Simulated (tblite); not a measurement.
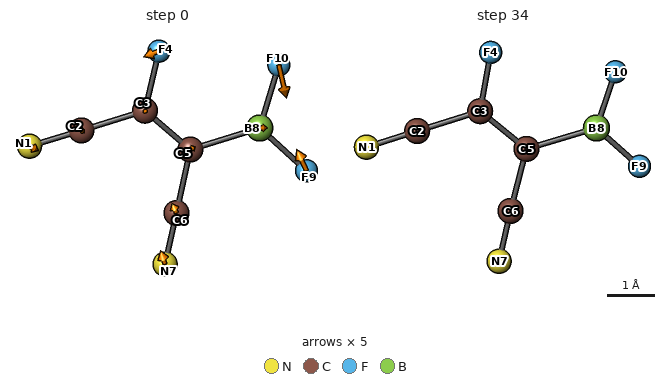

The structure of BC$_{4}$N$_{2}$F$_{3}$ before (left) and after (right) a relaxation, at one scale. The orange arrows give the displacements, 5 times their true length.

The picture is a ball-and-stick view, seen at a tilt.

The calculation used tblite, GFN2-xTB geometry optimisation, gas phase. 

Describe what moved and what it gained.

Over 34 geometry steps the energy falls by 0.772 eV. F10 moves most after the best rigid fit: 0.16 Å. Largest moves by element: F 0.16 Å, N 0.07 Å, C 0.05 Å, B 0.04 Å. Among the contacts that change: B8–F10 1.455 → 1.308 Å, B8–F9 1.440 → 1.309 Å, C5–C6 1.444 → 1.417 Å, N1–C2 1.169 → 1.144 Å. Bond angles that change, for instance: C3–C5–C6 121.2° → 117.6°, C2–C3–F4 118.1° → 115.1°, F9–B8–F10 118.4° → 115.9°. Cost: 0.3 s on 1 thread of Arm Neoverse N1, on a shared host.
